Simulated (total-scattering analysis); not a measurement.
# Pair distribution function of formic acid

90 atoms of formic acid at 310 K were simulated by ab initio molecular dynamics, DFT, PBE, plane waves, PAW, Langevin thermostat, no spin, fixed volume, run in the unnamed code. The density is 1.22 g/cm³, the mean pressure 1.0 GPa. All curves are averages over 0.6 ps. That is long enough for bond lengths and angles, too short for slow changes of the network. It starts from the last frame of a classical run.

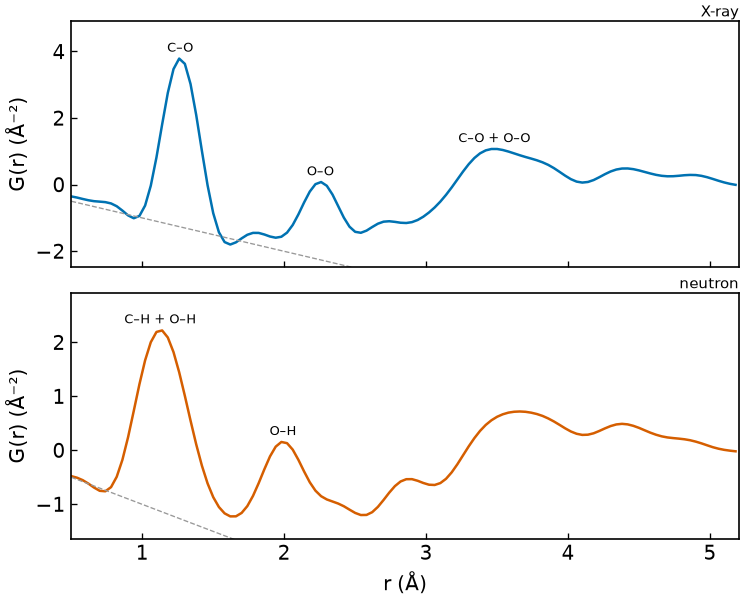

In the X-ray curve the peak at 1.27 Å comes mainly from C–O pairs, that at 2.25 Å from O–O pairs and that at 3.48 Å from C–O and O–O pairs together. In the neutron curve the peak at 1.13 Å comes mainly from C–H and O–H pairs together and that at 1.99 Å from O–H pairs. X-rays bring out O–O (44 % of their weight at Q = 0, 14 % for neutrons), neutrons O–H (31 % against 11 %). Hydrogen is taken as deuterium. The dashed line is −4πρ₀r, with 0.0798 atoms per Å³; G(r) runs along it at small r, where there are no pairs. The curves include the broadening of a measurement up to Q = 20 Å⁻¹ with a Lorch window.

Cost of the run (unnamed code, dynamics of 767 steps, PBE, H2CO2, 90 atoms, k-mesh 1×1×1, cutoff 420 eV): 53 min of wall time on 4 threads of Arm Neoverse V2, shared host.
